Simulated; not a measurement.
# C2H4FNO: molecular dynamics

Aim: follow the molecule's vibrations and see whether its bonds hold. The start is relaxed first. Runs: 277 steps of 0.5 fs at constant energy, with velocities drawn for 300 K; 40 steps of 2.5 fs under a Langevin thermostat at 400 K. SMILES of the start: FC1NCO1.

All numbers below are computed with an electronic-structure code (RKS r2SCANh-D4/STO-3G).

## 1. The structure to begin with

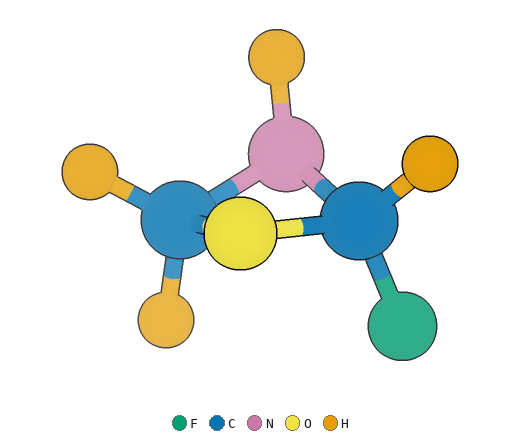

Start, viewed from a chosen angle; fluorine teal, carbon blue, nitrogen pink, oxygen yellow, hydrogen amber.

Structure file:

```xyz
9

F    -0.8600    1.6532    0.1187
C     0.0055    0.8917   -0.4611
N     0.7154    0.0961    0.5031
C    -0.2704   -0.8607    0.3981
O    -0.5346   -0.3616   -0.9445
H     0.6292    1.4063   -1.2135
H     1.6117   -0.2754    0.0833
H    -0.0024   -1.9037    0.4044
H    -1.2061   -0.6923    1.0945
```

## 2. Relaxing the start

File input.yaml:

```yaml
crystal:
  periodic: [false, false, false]
  atoms:
    - { symbol: F, position_ang: [-0.86, 1.6532, 0.1187] }
    - { symbol: C, position_ang: [0.0055, 0.8917, -0.4611] }
    - { symbol: "N", position_ang: [0.7154, 0.0961, 0.5031] }
    - { symbol: C, position_ang: [-0.2704, -0.8607, 0.3981] }
    - { symbol: O, position_ang: [-0.5346, -0.3616, -0.9445] }
    - { symbol: H, position_ang: [0.6292, 1.4063, -1.2135] }
    - { symbol: H, position_ang: [1.6117, -0.2754, 0.0833] }
    - { symbol: H, position_ang: [-0.0024, -1.9037, 0.4044] }
    - { symbol: H, position_ang: [-1.2061, -0.6923, 1.0945] }
basis:
  gaussian: { orbitals: STO-3G }
hamiltonian:
  xc: r2scanh
  dispersion: d4
relax:
  f_tol: 0.02
  max_steps: 40
scf:
  lower_state_search: "off"
output:
  orbitals: {}
```

Run with:

```bash
$ dft run input.yaml --threads 1 --pin off --max-ram 2048MiB --backend cpu --events-out ev --progress --plain --runs-dir out
```

The program printed (excerpt; [...] marks lines left out):

```text
Warning: RAYON_NUM_THREADS=1 ignored (pool sized by the plan → 1); use --threads N
[...]
Functional definition: r2SCANh
[...]
461 factors; integrals over basis functions are off by at most 8.3e-6 eV
[...]
mean field -8273.87864829 eV, -304.0594320881 hartree, gradient 7.7e-6 eV, S^2 0.000000; 0 other end points of the search recorded, 0 dependent functions left out
[...]
reference -8273.87865247 eV, -304.0594322417 hartree; 20, 20 occupied and 9, 9 virtual orbitals, 461 factors
relax step   1: F+E_penalty+E_count = -8273.91374183 eV  Δ(F+E_penalty+E_count) = +0.000e0 eV  max|allowed force component| = 7.854e0 eV/Å  Δτ_max = 0.0000 Å  (12 SCF iters, accepted)
[...]
relax step   3: F+E_penalty+E_count = -8275.49953835 eV  Δ(F+E_penalty+E_count) = -1.726e-1 eV  max|allowed force component| = 6.653e-1 eV/Å  Δτ_max = 0.1454 Å  (17 SCF iters, accepted)
[...]
relax step   5: F+E_penalty+E_count = -8275.55505739 eV  Δ(F+E_penalty+E_count) = -1.848e-2 eV  max|allowed force component| = 3.291e-1 eV/Å  Δτ_max = 0.1066 Å  (17 SCF iters, accepted)
[...]
relax step   7: F+E_penalty+E_count = -8275.56664830 eV  Δ(F+E_penalty+E_count) = -1.159e-2 eV  max|allowed force component| = 1.056e-1 eV/Å  Δτ_max = 0.0620 Å  (18 SCF iters, accepted)
[...]
relax step   9: F+E_penalty+E_count = -8275.57114324 eV  Δ(F+E_penalty+E_count) = -5.415e-4 eV  max|allowed force component| = 3.667e-2 eV/Å  Δτ_max = 0.0380 Å  (18 SCF iters, accepted)
[...]
relax step  10: F+E_penalty+E_count = -8275.57130339 eV  Δ(F+E_penalty+E_count) = -1.602e-4 eV  max|allowed force component| = 1.839e-2 eV/Å  Δτ_max = 0.0108 Å  (19 SCF iters, accepted)
Total energy: -8275.57130752 eV, -304.1216361677 hartree
Atom 0 at    -0.597683     2.116423    -0.195769 Å, force    -0.009674     0.017311     0.006683 eV/Å
Atom 1 at    -0.007916     0.910820    -0.496760 Å, force     0.000283    -0.014484    -0.018389 eV/Å
Atom 2 at     0.608754     0.204970     0.731498 Å, force     0.003987    -0.010076     0.004580 eV/Å
Atom 3 at    -0.331908    -0.950974     0.376218 Å, force    -0.004104    -0.008588    -0.003008 eV/Å
Atom 4 at    -1.008393    -0.176103    -0.691674 Å, force     0.007394     0.010472     0.003552 eV/Å
Atom 5 at     0.683299     1.040966    -1.380973 Å, force     0.000447    -0.003785     0.001768 eV/Å
Atom 6 at     1.585674    -0.095344     0.442111 Å, force    -0.004173     0.001821     0.000545 eV/Å
Atom 7 at     0.173746    -1.866015    -0.008405 Å, force     0.000467     0.006556     0.006675 eV/Å
Atom 8 at    -1.017271    -1.231143     1.206753 Å, force     0.005373     0.000772    -0.002407 eV/Å
Dipole moment:     0.336600    -0.245004    -0.168785 e Å
Checks for a lower state left out: stability, starts, cluster_reference, orbital_swaps, neighbouring_geometries, increment
```

Run time: 25 s. Hardware: 1 thread of Intel Xeon Platinum 8259CL at 2.50GHz (Skylake/Cascade Lake), shared host; peak memory 0.16 GiB.

Relaxation path:

```
step  energy from step 1 (eV)  largest force component (eV/Å)
   1                   0.0000                          7.8539
   2                  -1.4132                          2.1421
   3                  -1.5858                          0.6653
   4                  -1.6228                          0.5055
   5                  -1.6413                          0.3291
  6x                  -1.6184                          0.5680
   7                  -1.6529                          0.1056
   8                  -1.6569                          0.1018
   9                  -1.6574                          0.0367
  10                  -1.6576                          0.0184
```

Step 1 is the start. 1 step was tried and not accepted (6; marked x where the table lists them).

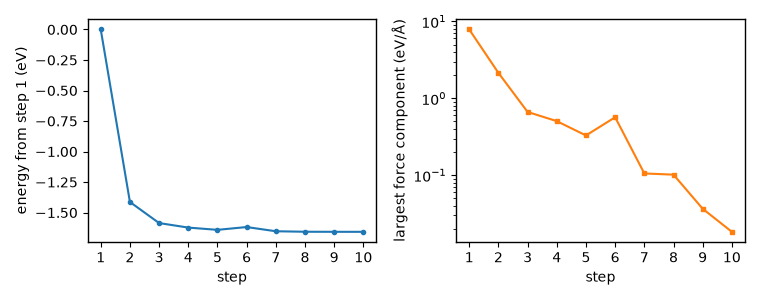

How energy and force went from step to step.

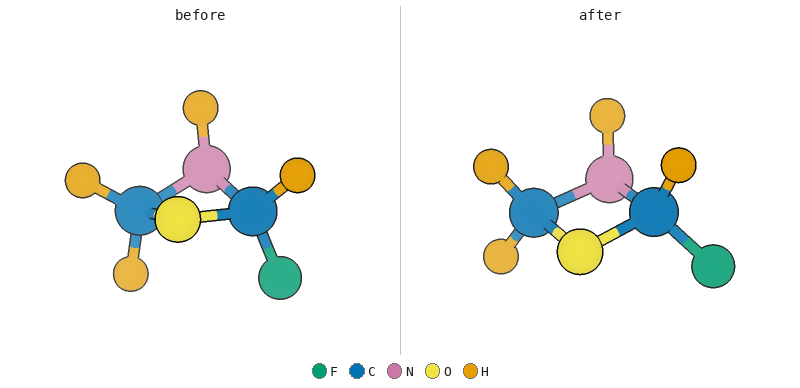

Before and after, at one scale.

After: Bond lengths: F1–C2 1.375 Å, C2–N3 1.545 Å, N3–C4 1.532 Å, C2–O5 1.490 Å, C4–O5 1.483 Å, C2–H6 1.130 Å, N3–H7 1.062 Å, C4–H8 1.114 Å, C4–H9 1.113 Å. Angles (14 of 16 angles, heavy atoms first): F1–C2–N3 113.4°, F1–C2–O5 112.3°, N3–C2–O5 92.2°, C2–N3–C4 85.1°, N3–C4–O5 93.0°, C2–O5–C4 88.9°, F1–C2–H6 109.4°, N3–C2–H6 115.5°, O5–C2–H6 113.1°, C2–N3–H7 106.2°, C4–N3–H7 106.7°, N3–C4–H8 114.9°, N3–C4–H9 113.3°, O5–C4–H8 112.8°.

## 3. Run 1

277 steps of 0.5 fs at constant energy, with velocities drawn for 300 K, from the relaxed start. H is given a mass of 3.016 u.

File input.yaml:

```yaml
crystal:
  periodic: [false, false, false]
  atoms:
    - { symbol: F, position_ang: [-0.597683, 2.116423, -0.195769] }
    - { symbol: C, position_ang: [-0.007916, 0.91082, -0.49676] }
    - { symbol: "N", position_ang: [0.608754, 0.20497, 0.731498] }
    - { symbol: C, position_ang: [-0.331908, -0.950974, 0.376218] }
    - { symbol: O, position_ang: [-1.008393, -0.176103, -0.691674] }
    - { symbol: H, position_ang: [0.683299, 1.040966, -1.380973] }
    - { symbol: H, position_ang: [1.585674, -0.095344, 0.442111] }
    - { symbol: H, position_ang: [0.173746, -1.866015, -0.008405] }
    - { symbol: H, position_ang: [-1.017271, -1.231143, 1.206753] }
basis:
  gaussian: { orbitals: STO-3G }
hamiltonian:
  xc: r2scanh
  dispersion: d4
md:
  timestep: 0.5
  n_steps: 277
  ensemble: nve
  temperature: 300.0
  initial_velocities: maxwell_boltzmann
  seed: 282264
  masses: [{ species: H, mass: 3.016 }]
scf:
  lower_state_search: "off"
```

Run with:

```bash
$ dft run input.yaml --threads 1 --pin off --max-ram 2048MiB --backend cpu --events-out ev --progress --plain --runs-dir out
```

The program printed (excerpt; [...] marks lines left out):

```text
Warning: RAYON_NUM_THREADS=1 ignored (pool sized by the plan → 1); use --threads N
[...]
Functional definition: r2SCANh
[...]
456 factors; integrals over basis functions are off by at most 7.2e-6 eV
[...]
mean field -8275.53665513 eV, -304.1203627158 hartree, gradient 1.2e-6 eV, S^2 0.000000; 0 other end points of the search recorded, 0 dependent functions left out
[...]
reference -8275.53665929 eV, -304.1203628689 hartree; 20, 20 occupied and 9, 9 virtual orbitals, 456 factors
md step     0: t =     0.00 fs  T =   300.0 K  F+E_penalty+E_count = -8275.57131193 eV  E_kin = 0.271446 eV  conserved = -8275.29986593 eV  (13 SCF iters)
[...]
md step    20: t =    10.00 fs  T =    71.8 K  F+E_penalty+E_count = -8275.36393155 eV  E_kin = 0.064962 eV  conserved = -8275.29896939 eV  (13 SCF iters)
[...]
md step    40: t =    20.00 fs  T =   125.8 K  F+E_penalty+E_count = -8275.41270676 eV  E_kin = 0.113827 eV  conserved = -8275.29887927 eV  (12 SCF iters)
[...]
md step    60: t =    30.00 fs  T =   179.7 K  F+E_penalty+E_count = -8275.46201556 eV  E_kin = 0.162555 eV  conserved = -8275.29946068 eV  (20 SCF iters)
[...]
md step    79: t =    39.50 fs  T =   148.7 K  F+E_penalty+E_count = -8275.43388033 eV  E_kin = 0.134539 eV  conserved = -8275.29934110 eV  (12 SCF iters)
md step    80: t =    40.00 fs  T =   139.9 K  F+E_penalty+E_count = -8275.42579252 eV  E_kin = 0.126542 eV  conserved = -8275.29925046 eV  (12 SCF iters)
```

## 4. The log goes on: dynamics from the start

Output, continued (excerpt; [...] marks lines left out):

```text
md step    81: t =    40.50 fs  T =   130.4 K  F+E_penalty+E_count = -8275.41712582 eV  E_kin = 0.117977 eV  conserved = -8275.29914837 eV  (13 SCF iters)
[...]
md step   107: t =    53.50 fs  T =   189.4 K  F+E_penalty+E_count = -8275.47077577 eV  E_kin = 0.171343 eV  conserved = -8275.29943288 eV  (20 SCF iters)
[...]
md step   133: t =    66.50 fs  T =   120.1 K  F+E_penalty+E_count = -8275.40782647 eV  E_kin = 0.108687 eV  conserved = -8275.29913980 eV  (13 SCF iters)
[...]
md step   159: t =    79.50 fs  T =   103.1 K  F+E_penalty+E_count = -8275.39213633 eV  E_kin = 0.093275 eV  conserved = -8275.29886089 eV  (13 SCF iters)
[...]
md step   185: t =    92.50 fs  T =   166.8 K  F+E_penalty+E_count = -8275.45033207 eV  E_kin = 0.150922 eV  conserved = -8275.29940978 eV  (20 SCF iters)
md step   186: t =    93.00 fs  T =   159.4 K  F+E_penalty+E_count = -8275.44357818 eV  E_kin = 0.144260 eV  conserved = -8275.29931773 eV  (20 SCF iters)
```

## 5. The output, continued: dynamics from the start

Output, continued (excerpt; [...] marks lines left out):

```text
md step   187: t =    93.50 fs  T =   150.0 K  F+E_penalty+E_count = -8275.43497112 eV  E_kin = 0.135759 eV  conserved = -8275.29921234 eV  (20 SCF iters)
[...]
md step   208: t =   104.00 fs  T =   139.7 K  F+E_penalty+E_count = -8275.42535820 eV  E_kin = 0.126372 eV  conserved = -8275.29898666 eV  (20 SCF iters)
[...]
md step   229: t =   114.50 fs  T =   147.2 K  F+E_penalty+E_count = -8275.43244254 eV  E_kin = 0.133173 eV  conserved = -8275.29927003 eV  (13 SCF iters)
[...]
md step   250: t =   125.00 fs  T =   124.8 K  F+E_penalty+E_count = -8275.41202160 eV  E_kin = 0.112941 eV  conserved = -8275.29908028 eV  (12 SCF iters)
[...]
md step   275: t =   137.50 fs  T =   165.1 K  F+E_penalty+E_count = -8275.44869040 eV  E_kin = 0.149383 eV  conserved = -8275.29930782 eV  (19 SCF iters)
[...]
Atom 0 at    -0.596690     2.114381    -0.195056 Å, force     0.375472    -0.390129    -0.203372 eV/Å
Atom 1 at     0.013776     0.897663    -0.477971 Å, force    -1.931321     0.714654    -0.292001 eV/Å
Atom 2 at     0.605085     0.219890     0.712079 Å, force    -1.346588    -0.555730     1.088287 eV/Å
Atom 3 at    -0.345508    -0.950019     0.363096 Å, force     0.901293    -0.007248     0.901117 eV/Å
Atom 4 at    -1.028577    -0.180249    -0.696999 Å, force     0.487362     0.446833     0.227060 eV/Å
Atom 5 at     0.714303     0.988335    -1.321306 Å, force     0.475951     0.346811    -0.981998 eV/Å
Atom 6 at     1.559439    -0.042398     0.429824 Å, force     1.397272    -0.572611    -0.226276 eV/Å
Atom 7 at     0.198009    -1.849563    -0.012124 Å, force    -0.169478    -0.007167    -0.047689 eV/Å
Atom 8 at    -0.960670    -1.233749     1.254462 Å, force    -0.189962     0.024587    -0.465129 eV/Å
Dipole moment:     0.362048    -0.254257    -0.161354 e Å
Checks for a lower state left out: stability, starts, cluster_reference, orbital_swaps, neighbouring_geometries, increment
```

Run time: 8.9 min. Hardware: 1 thread of Intel Xeon Platinum 8259CL at 2.50GHz (Skylake/Cascade Lake), shared host; peak memory 0.11 GiB.

## 6. Frames and traces

The trajectory, every 20 steps (energies from step 0):

```
time (fs)  T (K)  potential energy change (meV/atom)  total energy change (meV/atom)
      0.0    300                                 0.0                            0.00
     10.0     72                                23.0                            0.10
     20.0    126                                17.6                            0.11
     30.0    180                                12.1                            0.04
     40.0    140                                16.2                            0.07
     50.0    148                                15.4                            0.10
     60.0    161                                14.0                            0.05
     70.0    185                                11.7                            0.06
     80.0     97                                20.6                            0.11
     90.0    141                                16.1                            0.07
    100.0    193                                10.8                            0.05
    110.0    130                                17.2                            0.08
    120.0    164                                13.7                            0.07
    130.0    152                                14.9                            0.07
    138.5    149                                15.2                            0.08
```

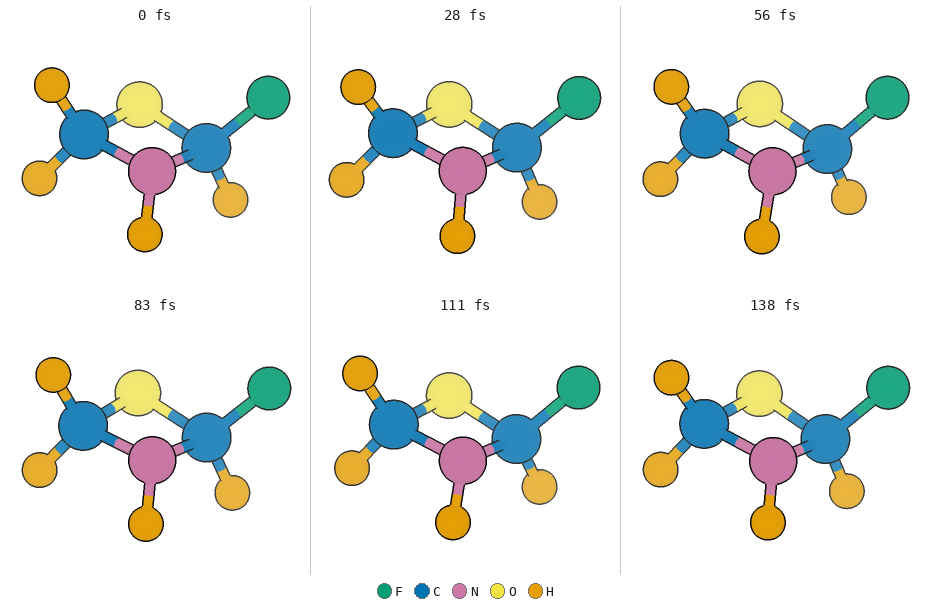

Six frames of the run, seen from a chosen angle. Sticks join atoms within a bonding distance in each frame.

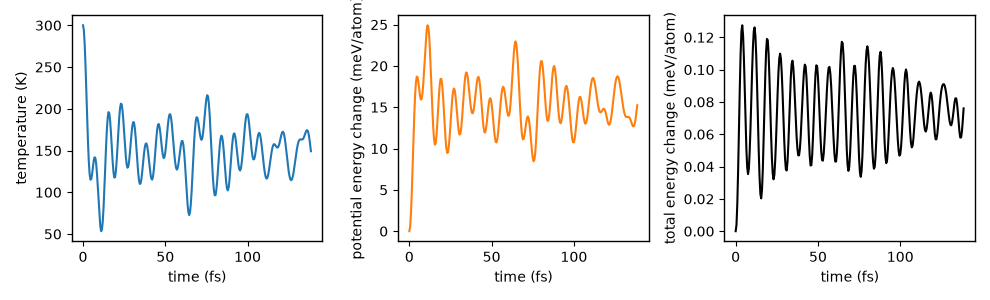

Time series of the run, each on its own scale.

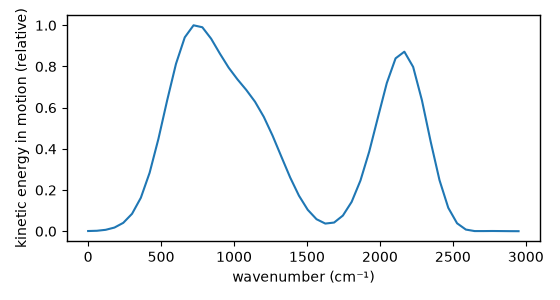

Power spectrum of the mass-weighted velocities; a run of 138 fs resolves no finer than about 480 cm⁻¹.

Maxima of the velocity power spectrum (cm⁻¹, relative height; resolution about 480 cm⁻¹): 720 (100), 2170 (87).

## 7. Positions and forces

Extended XYZ, with forces in eV/Å:

```xyz
9
time_fs=17.5 T=154 dE=0.1332
F    -0.592    2.146   -0.198    0.370   -1.086   -0.036
C    -0.006    0.907   -0.495   -1.098    0.637    0.192
N     0.619    0.206    0.759   -1.387    0.120   -0.519
C    -0.320   -0.959    0.376   -1.671    0.833    0.998
O    -1.004   -0.195   -0.701    0.430    0.373    0.466
H     0.590    1.041   -1.435    0.674   -0.022    0.063
H     1.543   -0.141    0.437    1.325   -0.094   -0.301
H     0.186   -1.838   -0.011    0.568   -0.976   -0.287
H    -1.052   -1.258    1.195    0.790    0.215   -0.576
9
time_fs=34.5 T=110 dE=0.1728
F    -0.585    2.115   -0.192   -0.356    0.429   -0.125
C    -0.023    0.911   -0.508    0.752   -0.371    1.071
N     0.595    0.199    0.698   -1.288    0.590    0.919
C    -0.328   -0.965    0.366   -0.957    1.144    1.736
O    -1.013   -0.170   -0.683   -0.543   -0.498   -0.516
H     0.748    1.034   -1.307   -0.148    0.113   -0.841
H     1.574   -0.007    0.457    1.258   -0.708   -0.318
H     0.168   -1.861    0.033    0.679   -1.197   -0.860
H    -1.008   -1.263    1.246    0.603    0.500   -1.067
9
time_fs=52.0 T=188 dE=0.1019
F    -0.597    2.099   -0.200   -0.055    0.668    0.145
C     0.014    0.920   -0.498   -1.152   -1.081    0.082
N     0.615    0.219    0.752   -0.335   -0.756   -0.567
C    -0.323   -0.954    0.356   -1.085    1.045    1.353
O    -1.031   -0.177   -0.687    1.003    0.754    0.176
H     0.654    1.032   -1.403    0.528    0.052   -0.297
H     1.594   -0.117    0.501    0.057    0.270   -0.172
H     0.155   -1.842   -0.067    0.475   -0.722   -0.006
H    -1.012   -1.205    1.222    0.565   -0.230   -0.715
9
time_fs=69.0 T=190 dE=0.1000
F    -0.605    2.126   -0.205    0.459   -0.614   -0.175
C    -0.005    0.901   -0.509   -0.154    0.948    1.079
N     0.607    0.195    0.742    1.018    0.421   -0.194
C    -0.334   -0.950    0.392   -0.316   -0.237   -0.739
O    -0.992   -0.150   -0.679   -1.014   -1.207    0.085
H     0.636    1.013   -1.412    0.592    0.191   -0.286
H     1.597   -0.130    0.441   -0.805    0.264    0.307
H     0.200   -1.830   -0.014    0.059   -0.266   -0.186
H    -1.041   -1.324    1.171    0.163    0.500    0.108
9
time_fs=86.5 T=123 dE=0.1607
F    -0.586    2.133   -0.211   -0.233   -0.235    0.070
C    -0.013    0.911   -0.487   -0.761    0.105    0.586
N     0.593    0.203    0.734    1.476   -0.396   -0.318
C    -0.328   -0.959    0.356    1.240   -0.658   -0.172
O    -1.038   -0.198   -0.678    0.685    0.991   -0.584
H     0.749    1.075   -1.273    0.158   -0.246   -1.074
H     1.601   -0.068    0.398   -1.254    0.210    0.572
H     0.202   -1.901    0.000   -0.434    0.773    0.072
H    -0.966   -1.206    1.195   -0.876   -0.544    0.848
9
time_fs=104.0 T=140 dE=0.1460
F    -0.596    2.125   -0.203    0.084    0.245    0.100
C    -0.005    0.923   -0.487   -0.742   -1.063    0.184
N     0.603    0.207    0.738    0.691   -0.139    0.015
C    -0.335   -0.963    0.398    1.252    0.013   -2.627
O    -0.998   -0.170   -0.700   -0.340   -0.438    0.998
H     0.605    0.969   -1.406    0.939    0.579   -0.519
H     1.609   -0.077    0.469   -0.746    0.116    0.142
H     0.161   -1.887   -0.077   -0.408    0.941    0.873
H    -0.986   -1.258    1.212   -0.731   -0.255    0.834
9
time_fs=121.0 T=172 dE=0.1166
F    -0.590    2.102   -0.193   -0.127    0.178   -0.167
C    -0.010    0.904   -0.544    0.053    0.105    2.049
N     0.606    0.207    0.741   -0.431    0.698   -0.480
C    -0.326   -0.938    0.380    0.830   -0.855   -1.027
O    -1.020   -0.167   -0.665   -0.060   -0.210   -0.689
H     0.660    1.085   -1.412    0.423   -0.311   -0.584
H     1.582   -0.118    0.503    0.331   -0.025   -0.223
H     0.228   -1.857    0.001   -0.531    0.643    0.090
H    -1.032   -1.255    1.142   -0.487   -0.223    1.030
9
time_fs=138.5 T=149 dE=0.1372
F    -0.597    2.114   -0.195    0.376   -0.390   -0.203
C     0.014    0.898   -0.478   -1.931    0.715   -0.292
N     0.605    0.220    0.712   -1.347   -0.556    1.088
C    -0.345   -0.950    0.363    0.901   -0.007    0.901
O    -1.029   -0.180   -0.697    0.487    0.447    0.227
H     0.714    0.988   -1.321    0.476    0.347   -0.982
H     1.559   -0.042    0.430    1.397   -0.573   -0.226
H     0.198   -1.850   -0.012   -0.170   -0.007   -0.048
H    -0.961   -1.234    1.254   -0.190    0.025   -0.465
```

On run 1: The temperature starts at 300 K and averages 152 K in the second half, where it ranges from 96 to 216 K. About half is expected from a start at a minimum: kinetic energy passes into potential energy until both shares match. The total energy strays from its start by at most 0.13 meV/atom, 0.8 % of the mean kinetic energy, which is good for a step of 0.5 fs. No bond forms or breaks.

## 8. Run 2

40 steps of 2.5 fs under a Langevin thermostat at 400 K, from the relaxed start.

Changes to input.yaml since step 3:

```diff
@@ -18,9 +18,9 @@
 md:
-  timestep: 0.5
-  n_steps: 277
-  ensemble: nve
-  temperature: 300.0
+  timestep: 2.5
+  n_steps: 40
+  ensemble: nvt_langevin
+  temperature: 400.0
   initial_velocities: maxwell_boltzmann
-  seed: 282264
-  masses: [{ species: H, mass: 3.016 }]
+  seed: 337107
+  friction: 0.05
 scf:
```

Run with:

```bash
$ dft run input.yaml --threads 1 --pin off --max-ram 2048MiB --backend cpu --events-out ev --progress --plain --runs-dir out
```

The program printed (excerpt; [...] marks lines left out):

```text
Warning: RAYON_NUM_THREADS=1 ignored (pool sized by the plan → 1); use --threads N
[...]
Functional definition: r2SCANh
[...]
456 factors; integrals over basis functions are off by at most 7.2e-6 eV
[...]
mean field -8275.53665513 eV, -304.1203627158 hartree, gradient 1.2e-6 eV, S^2 0.000000; 0 other end points of the search recorded, 0 dependent functions left out
[...]
reference -8275.53665929 eV, -304.1203628689 hartree; 20, 20 occupied and 9, 9 virtual orbitals, 456 factors
md step     0: t =     0.00 fs  T =   355.6 K  F+E_penalty+E_count = -8275.57131193 eV  E_kin = 0.413632 eV  (13 SCF iters)
[...]
md step    10: t =    25.00 fs  T =   528.2 K  F+E_penalty+E_count = -8274.87005856 eV  E_kin = 0.614499 eV  (18 SCF iters, 3 dispersion substeps)
[...]
md step    20: t =    50.00 fs  T =   279.8 K  F+E_penalty+E_count = -8275.26195362 eV  E_kin = 0.325502 eV  (18 SCF iters, 3 dispersion substeps)
[...]
Atom 0 at    -0.565617     2.068847     0.009632 Å, force     0.002505     0.175611     0.782519 eV/Å
Atom 1 at     0.000655     0.930362    -0.497307 Å, force    -0.618823     0.259184    -3.260591 eV/Å
Atom 2 at     0.579255    -0.055985     0.454228 Å, force     1.482108    -1.361554     1.034758 eV/Å
Atom 3 at    -0.583778    -0.967373     0.044186 Å, force     1.518832    -1.292651    -0.279649 eV/Å
Atom 4 at    -1.071961    -0.030392    -1.006631 Å, force     0.475267     0.045018     1.195846 eV/Å
Atom 5 at     0.620658     1.220364    -1.393897 Å, force     0.452528     0.112381     0.230724 eV/Å
Atom 6 at     1.530021    -0.501976     0.070089 Å, force    -2.171132     1.258625     0.387749 eV/Å
Atom 7 at    -0.158330    -1.957459    -0.320775 Å, force    -0.874309     0.661861    -0.052151 eV/Å
Atom 8 at    -1.281224    -1.167102     0.884845 Å, force    -0.266974     0.141525    -0.039205 eV/Å
Dipole moment:     0.278794    -0.225063    -0.139980 e Å
Checks for a lower state left out: stability, starts, cluster_reference, orbital_swaps, neighbouring_geometries, increment
```

It took 79 s on 1 thread of Intel Xeon Platinum 8259CL at 2.50GHz (Skylake/Cascade Lake), shared host; peak memory 0.11 GiB.

(Part 1 of 2 ends here.)
